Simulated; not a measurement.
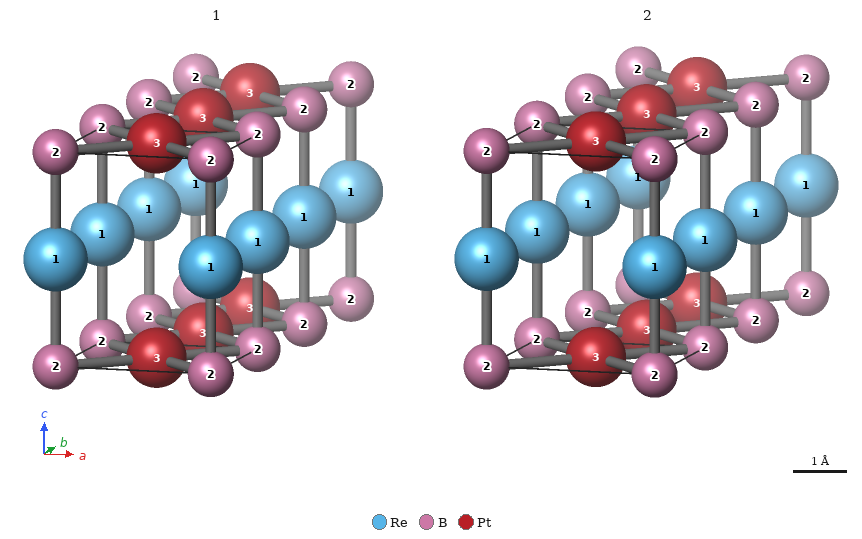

Two geometries of solid ReBPt (a generated structure, set up in P4/mmm) (coarse preliminary run), drawn at one scale. One is the start of a relaxation, the other its converged end. Style: ball-and-stick. Shown: the cell of the calculation, repeated 1 × 3 × 1 with one cell outlined, from a free direction.

Method: DFT PBE, scalar-relativistic, plane waves, PAW. (plane-wave cutoff 420 eV; k-point mesh 6 × 6 × 4; occupations gaussian; smearing width 0.1 eV; no spin polarisation; cell and atoms relaxed; force threshold 0.04 eV/Å; at most 70 steps)

Q: Which of the two is the end point?

A: Structure 1 is the relaxed one. The atoms keep their places relative to the cell (all moves are under 0.005 Å). Cell: a = b 3.337 → 3.083 Å (−7.6 %), c 4.155 → 4.134 Å (−0.5 %). Volume −15.1 %. Some distances before and after: B2–Pt3 2.360 → 2.180 Å, Re1–B2 2.078 → 2.067 Å. The space group stays P4/mmm (No. 123). The energy falls by 277 meV per atom in 4 accepted moves (5 points after the start). All forces vanish by symmetry, so only the cell relaxes. The pressure goes from −26.05 to −0.03 GPa. The SCF was repeated once at an unchanged geometry on a basis and grid sized afresh for the cell, which shifted the energy by 1.4 meV per atom at most. The run took 12 s on 1 thread of Arm Neoverse V1, with other jobs on the host, peak memory 0.34 GiB.

Limits of the set-up: the k-point mesh may be coarse for a cell with partly filled bands.
